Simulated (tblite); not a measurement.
## C₅H₉ClO₃Si: geometry relaxation (part 1 of 3)

- system: C₅H₉ClO₃Si, SMILES CC(=O)OCC(=O)[SiH2]CCl
- method: GFN2-xTB geometry optimisation, gas phase (tblite 0.8.0)

It belongs to a series of runs on one base structure; here: H on C replaced by OCOCH3.

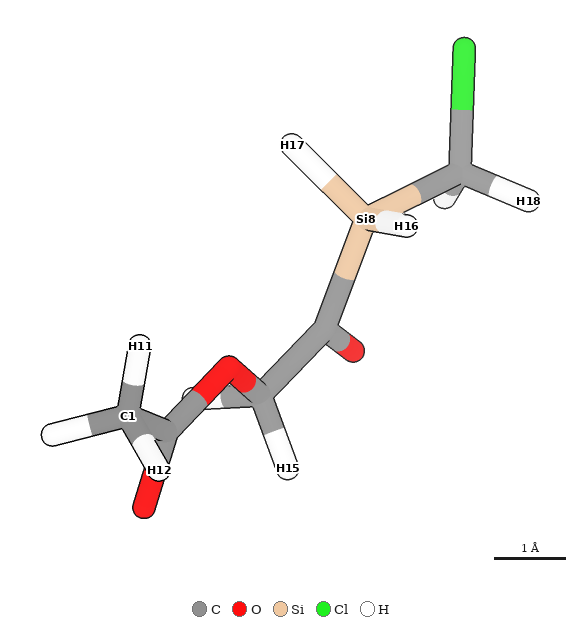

The structure as given in the input (stick view, seen at a tilt; atoms are numbered from 1 in the order of the input).

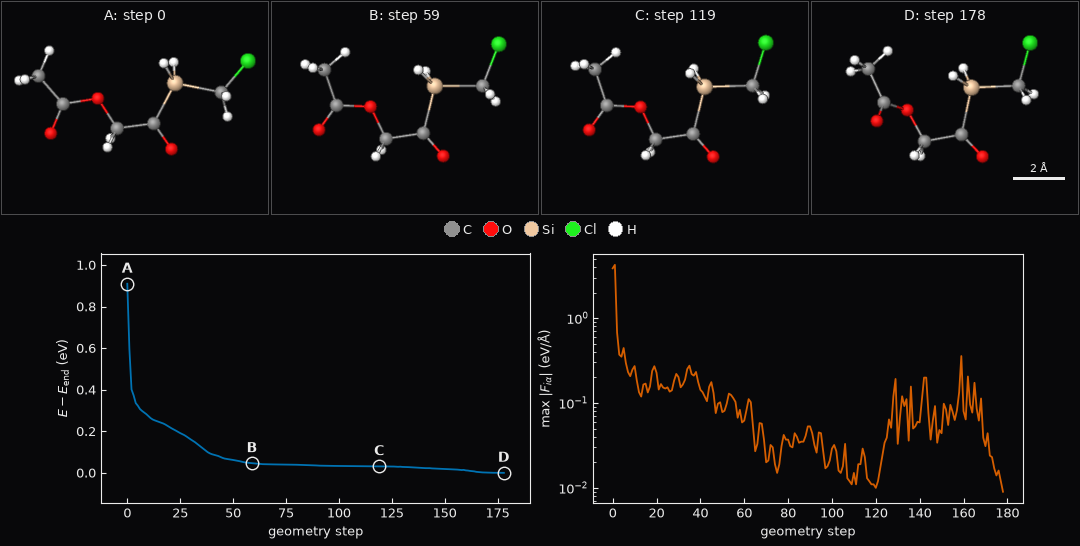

Frames of the relaxation (ball-and-stick view, seen on its broad side) above the curves, on which the letters mark them (steps are counted from 0).

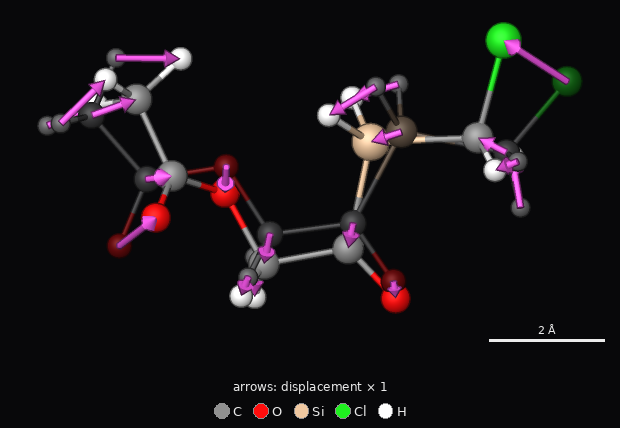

Start (faint) and end (solid) with the displacements as pink arrows, at true length (ball-and-stick view, seen on its broad side). The two geometries are laid on each other by the best rigid fit. The energy falls by 0.910 eV in 178 geometry steps. The largest force component goes from 3.9 to 0.009 eV/Å. The largest move after the best rigid fit is that of O3, 1.65 Å. Largest moves by element: O 1.65 Å, Cl 1.63 Å, H 1.16 Å, C 0.83 Å, Si 0.58 Å. Distances before and after: C6–Si8 1.820 → 1.927 Å, C2–O3 1.268 → 1.199 Å, C2–O4 1.402 → 1.351 Å, C5–H14 1.140 → 1.094 Å. Among the angles that change: C5–C6–Si8 125.4° → 113.2°, C1–C2–O4 121.6° → 110.5°, C1–C2–O3 116.7° → 126.1°. (Atoms are counted from 1 in the order of the input.)

The input that produced these results follows, with the program's output.

## Input
```
{"job": {"kind": "relax", "xc": "GFN2-xTB", "basis": "xTB"}, "charge": 0, "multiplicity": 1}
C      3.551200    -0.956400     0.014700
C      2.597400     0.153600    -0.208100
O      3.096500     1.297000    -0.437000
O      1.210400    -0.044800    -0.148200
C      0.462300     1.134800    -0.366300
C     -0.994100     0.962800    -0.322800
O     -1.684000     1.974300    -0.521500
Si    -1.861600    -0.601200     0.016500
C     -3.692100    -0.196000     0.216800
Cl    -4.759400    -1.479100    -0.331000
H      3.113400    -1.955200     0.061800
H      4.086100    -0.742600     0.977000
H      4.331600    -0.850200    -0.760100
H      0.740400     1.440500    -1.429000
H      0.848100     1.940000     0.297500
H     -1.430900    -1.299100     1.226100
H     -1.809800    -1.534900    -1.142800
H     -3.894400     0.048700     1.270500
H     -3.921000     0.717100    -0.406500
```

The first line tells a small driver script what to run in tblite; the rest is the geometry in Å.

Launched with:
```bash
OMP_NUM_THREADS=1 python <driver script> task.json out
```

## Output
```
step      E/eV     max force
  0    -917.54384    4.196
  1    -917.85764    4.532
  2    -918.05233    0.767
  3    -918.08096    0.450
  4    -918.11795    0.442
  5    -918.13077    0.540
  6    -918.14675    0.397
  7    -918.15587    0.302
  8    -918.16368    0.286
  9    -918.17119    0.249
 10    -918.18079    0.276
 11    -918.19003    0.206
 12    -918.19684    0.181
 13    -918.20123    0.142
 14    -918.20496    0.182
 15    -918.20851    0.190
 16    -918.21208    0.136
 17    -918.21618    0.158
 18    -918.22128    0.241
 19    -918.22743    0.275
 20    -918.23392    0.229
 21    -918.23984    0.179
 22    -918.24519    0.203
 23    -918.25080    0.177
 24    -918.25679    0.171
 25    -918.26235    0.155
 26    -918.26722    0.147
 27    -918.27241    0.179
 28    -918.27892    0.198
 29    -918.28612    0.249
 30    -918.29304    0.252
 31    -918.29944    0.194
 32    -918.30612    0.176
 33    -918.31394    0.227
 34    -918.32226    0.267
 35    -918.33021    0.318
 36    -918.33808    0.260
 37    -918.34630    0.227
 38    -918.35413    0.251
 39    -918.35987    0.193
 40    -918.36400    0.170
 41    -918.36670    0.151
 42    -918.36993    0.120
 43    -918.37261    0.131
 44    -918.37727    0.163
 45    -918.38157    0.183
 46    -918.38493    0.135
 47    -918.38689    0.096
 48    -918.38840    0.121
 49    -918.38992    0.128
 50    -918.39166    0.103
 51    -918.39351    0.099
 52    -918.39536    0.099
 53    -918.39743    0.134
 54    -918.39985    0.141
 55    -918.40229    0.131
 56    -918.40403    0.119
 57    -918.40523    0.072
 58    -918.40621    0.099
 59    -918.40744    0.072
 60    -918.40856    0.074
 61    -918.40951    0.083
 62    -918.41042    0.117
 63    -918.41132    0.110
 64    -918.41191    0.057
 65    -918.41221    0.042
 66    -918.41241    0.037
 67    -918.41265    0.063
 68    -918.41290    0.060
 69    -918.41307    0.039
 70    -918.41318    0.023
 71    -918.41329    0.024
 72    -918.41342    0.035
 73    -918.41355    0.031
 74    -918.41364    0.019
 75    -918.41370    0.021
 76    -918.41376    0.021
 77    -918.41387    0.037
 78    -918.41408    0.052
 79    -918.41440    0.051
 80    -918.41476    0.039
 81    -918.41506    0.036
 82    -918.41532    0.037
 83    -918.41563    0.054
 84    -918.41600    0.053
 85    -918.41638    0.039
 86    -918.41667    0.039
 87    -918.41695    0.045
 88    -918.41731    0.053
 89    -918.41794    0.065
 90    -918.41862    0.057
 91    -918.41910    0.062
 92    -918.41934    0.039
 93    -918.41958    0.033
 94    -918.41984    0.045
 95    -918.42002    0.044
 96    -918.42018    0.031
 97    -918.42028    0.022
 98    -918.42036    0.021
 99    -918.42046    0.023
100    -918.42062    0.031
101    -918.42087    0.039
102    -918.42111    0.031
103    -918.42125    0.019
104    -918.42131    0.019
105    -918.42136    0.019
106    -918.42144    0.039
107    -918.42152    0.016
108    -918.42158    0.013
109    -918.42162    0.013
110    -918.42164    0.017
111    -918.42169    0.017
112    -918.42177    0.025
113    -918.42185    0.020
114    -918.42190    0.030
115    -918.42194    0.024
116    -918.42202    0.014
117    -918.42206    0.013
118    -918.42210    0.011
119    -918.42212    0.011
120    -918.42215    0.011
121    -918.42218    0.014
122    -918.42223    0.023
123    -918.42233    0.030
124    -918.42252    0.041
125    -918.42285    0.052
126    -918.42336    0.076
127    -918.42402    0.059
128    -918.42459    0.145
129    -918.42408    0.250
130    -918.42512    0.046
131    -918.42533    0.086
132    -918.42588    0.154
133    -918.42619    0.119
134    -918.42673    0.143
135    -918.42724    0.051
136    -918.42771    0.200
137    -918.42842    0.058
138    -918.42935    0.075
139    -918.42983    0.081
140    -918.43053    0.071
141    -918.43105    0.133
142    -918.43100    0.243
143    -918.43115    0.288
144    -918.43226    0.084
145    -918.43269    0.042
146    -918.43336    0.068
147    -918.43386    0.126
148    -918.43436    0.045
149    -918.43469    0.066
150    -918.43521    0.059
151    -918.43590    0.116
152    -918.43608    0.116
153    -918.43648    0.058
154    -918.43685    0.109
155    -918.43728    0.091
156    -918.43806    0.064
157    -918.43891    0.095
158    -918.44013    0.175
159    -918.43952    0.464
160    -918.44183    0.085
161    -918.44264    0.072
162    -918.44440    0.293
163    -918.44547    0.101
164    -918.44660    0.085
165    -918.44887    0.224
166    -918.44986    0.088
167    -918.45084    0.075
168    -918.45163    0.127
169    -918.45204    0.056
170    -918.45236    0.040
171    -918.45289    0.059
172    -918.45302    0.031
173    -918.45329    0.028
174    -918.45343    0.024
175    -918.45351    0.015
176    -918.45355    0.019
177    -918.45358    0.015
178    -918.45360    0.010
```

## Trajectory as extended XYZ (Å, eV, eV/Å), 25 of the 179 frames kept, from step=0 to step=178
```
19
Properties=species:S:1:pos:R:3:forces:R:3 step=0 energy=-917.54384
C     3.5512   -0.9564    0.0147    0.4300  -0.2990   0.6150
C     2.5974    0.1536   -0.2081    0.3420   3.8550  -0.6740
O     3.0965    1.2970   -0.4370   -2.3080  -3.4390   0.6710
O     1.2104   -0.0448   -0.1482    2.1840  -0.1980   0.3260
C     0.4623    1.1348   -0.3663    1.7250   0.3050  -1.2410
C    -0.9941    0.9628   -0.3228   -0.5220   3.2800  -0.3080
O    -1.6840    1.9743   -0.5215    0.6830  -1.1900   0.2100
Si   -1.8616   -0.6012    0.0165   -0.7160  -2.8610  -0.1200
C    -3.6921   -0.1960    0.2168   -0.1460   1.6180  -0.1770
Cl   -4.7594   -1.4791   -0.3310   -0.1410  -0.2250   0.0840
H     3.1134   -1.9552    0.0618    0.0560   0.2820  -0.1460
H     4.0861   -0.7426    0.9770   -0.5200  -0.2300  -0.6510
H     4.3316   -0.8502   -0.7601   -0.4520  -0.3300   0.2710
H     0.7404    1.4405   -1.4290   -0.4020   0.1800   0.8750
H     0.8481    1.9400    0.2975   -0.3740  -0.2450  -0.2750
H    -1.4309   -1.2991    1.2261    0.2330   0.0860   0.0390
H    -1.8098   -1.5349   -1.1428    0.2470   0.3270   0.2370
H    -3.8944    0.0487    1.2705   -0.3140  -0.1270  -0.3930
H    -3.9210    0.7171   -0.4065   -0.0040  -0.7890   0.6550
19
Properties=species:S:1:pos:R:3:forces:R:3 step=7 energy=-918.15587
C     3.5420   -0.9505    0.0333   -0.0780   0.0830  -0.0310
C     2.6164    0.2153   -0.2034   -0.0580  -0.0980  -0.0380
O     3.0223    1.3199   -0.4489    0.1520  -0.0010   0.0050
O     1.2898   -0.0436   -0.1287   -0.0030   0.1470  -0.1190
C     0.5166    1.1259   -0.4070    0.0420   0.0530   0.0210
C    -0.9814    0.9867   -0.3123    0.0130   0.0060  -0.1050
O    -1.6506    1.9779   -0.5124    0.0260  -0.1690   0.0960
Si   -1.8647   -0.7012    0.0123   -0.0400   0.0150  -0.0220
C    -3.6905   -0.1570    0.2169    0.0060  -0.0180   0.0350
Cl   -4.7696   -1.4806   -0.3048   -0.0440  -0.0390   0.0050
H     3.0774   -1.9317    0.0440   -0.2310   0.1940   0.0210
H     4.0520   -0.7705    0.9783   -0.0210  -0.0740   0.0250
H     4.2957   -0.9115   -0.7508    0.0300  -0.0520   0.0130
H     0.7478    1.4903   -1.4215    0.0220  -0.0980   0.0830
H     0.8327    1.9316    0.2712   -0.0250  -0.0170   0.0050
H    -1.3826   -1.3121    1.2554    0.0390   0.0160  -0.1330
H    -1.7590   -1.5509   -1.1822    0.1030   0.0970   0.1510
H    -3.9562    0.0553    1.2515    0.0140   0.0220  -0.0090
H    -3.9477    0.7161   -0.3832    0.0530  -0.0650  -0.0030
19
Properties=species:S:1:pos:R:3:forces:R:3 step=15 energy=-918.20851
C     3.5065   -0.9481    0.0348   -0.0670   0.0580  -0.0030
C     2.6489    0.2555   -0.2209   -0.0940  -0.0240  -0.0050
O     3.0665    1.3560   -0.4609    0.0720  -0.0420   0.0150
O     1.3244   -0.0150   -0.1589   -0.0820   0.1690  -0.0260
C     0.5308    1.1381   -0.4196   -0.0490   0.0820   0.0060
C    -0.9667    0.9689   -0.3156   -0.0160   0.0310  -0.0140
O    -1.6598    1.9502   -0.4760    0.0650   0.0300  -0.0040
Si   -1.8609   -0.7052    0.0151    0.0650  -0.0570  -0.0130
C    -3.6943   -0.1752    0.2260    0.1090  -0.0130  -0.0150
Cl   -4.7885   -1.4950   -0.2806    0.0120  -0.0230   0.0190
H     2.9087   -1.8530    0.0421    0.0400  -0.0020  -0.0060
H     4.0080   -0.8170    0.9913   -0.0320  -0.0470   0.0400
H     4.2770   -0.9799   -0.7319   -0.0230  -0.1080  -0.0090
H     0.7693    1.5050   -1.4299   -0.0690   0.0280   0.0660
H     0.8190    1.9393    0.2773    0.0220  -0.0120  -0.0570
H    -1.3251   -1.3245    1.2239   -0.0020  -0.0160   0.0320
H    -1.6743   -1.5465   -1.1674   -0.0260   0.0130   0.0220
H    -3.9667    0.0668    1.2536    0.0710  -0.0280  -0.0360
H    -3.9326    0.6886   -0.3945    0.0030  -0.0380  -0.0120
19
Properties=species:S:1:pos:R:3:forces:R:3 step=22 energy=-918.24519
C     3.4235   -0.9698    0.0426   -0.0280  -0.1040   0.0190
C     2.6602    0.2899   -0.2389   -0.0830  -0.0730   0.0180
O     3.1444    1.3640   -0.4634   -0.0900   0.0150  -0.0090
O     1.3248    0.0683   -0.1952   -0.0570   0.0500  -0.0110
C     0.5243    1.2174   -0.4291    0.0190   0.0430  -0.0340
C    -0.9701    1.0057   -0.3088    0.1000   0.0260   0.0830
O    -1.6825    1.9746   -0.4504   -0.0490  -0.0930   0.0200
Si   -1.7908   -0.7214    0.0192    0.0480   0.0590  -0.0640
C    -3.6304   -0.2250    0.2097   -0.0340   0.0320   0.0190
Cl   -4.7654   -1.5328   -0.2314    0.0940  -0.0980   0.0160
H     2.7472   -1.8120    0.0427   -0.1110  -0.1670   0.0300
H     3.9056   -0.8894    1.0123    0.0090   0.0510   0.0750
H     4.2019   -1.1200   -0.6977    0.0380   0.0940  -0.0910
H     0.7148    1.5930   -1.4449    0.0480   0.0380   0.0440
H     0.8220    2.0123    0.2697   -0.0210   0.0140  -0.0710
H    -1.2650   -1.3532    1.2301    0.0140   0.0680  -0.0320
H    -1.6108   -1.5579   -1.1627    0.0530  -0.0130  -0.0450
H    -3.8759    0.0481    1.2337   -0.0030   0.0260   0.0470
H    -3.8877    0.6176   -0.4299    0.0520   0.0330  -0.0150
```

Time and hardware: the GFN2-xTB geometry optimisation behind this (19 atoms in its input) took 1.9 s (wall time) on one thread of Arm Neoverse V1, with a peak memory of 0.18 GiB. The host was shared with other jobs.
